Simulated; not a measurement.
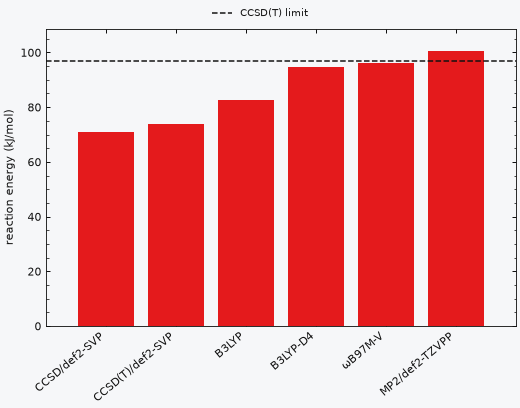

Electronic reaction energy of Si₂H₅O₂Br (O[Si](O)([SiH3])Br) + H₂ ([H][H]) → Si₂H₆O₂ (O[SiH](O)[SiH3]) + HBr (Br) (SMILES in brackets) at several levels (functionals in def2-TZVPP unless a basis is named), isolated molecules at PBE0-D4 triple-zeta geometries, minima by their frequencies, no zero-point or thermal terms. The line is frozen-core CCSD(T) at the basis limit (MP2 extrapolated from triple and quadruple zeta, plus CCSD(T) less MP2 in a smaller set). No dispersion term is added to B3LYP. The distance of CCSD/def2-SVP, CCSD(T)/def2-SVP and MP2/def2-TZVPP to the limit includes basis error. The limit lies 8.1 kJ/mol from CCSD(T)/def2-TZVPP, so the line itself is uncertain by a part of that.

Q: What range do the values span, the line included?

A: From 71.0 kJ/mol (CCSD/def2-SVP) to 100.6 kJ/mol (MP2/def2-TZVPP).

Q: Give the values.

A:
```csv
level,kJ/mol,less CCSD(T) limit
CCSD/def2-SVP,71.0,−26.0
CCSD(T)/def2-SVP,73.7,−23.3
B3LYP,82.4,−14.6
B3LYP-D4,94.9,−2.2
ωB97M-V,96.0,−1.0
MP2/def2-TZVPP,100.6,3.6
CCSD(T) limit,97.0,0.0
```

Caveats: no scalar relativity up to krypton; outer-core shells are correlated without core-valence functions, which makes the correlated values less sure.
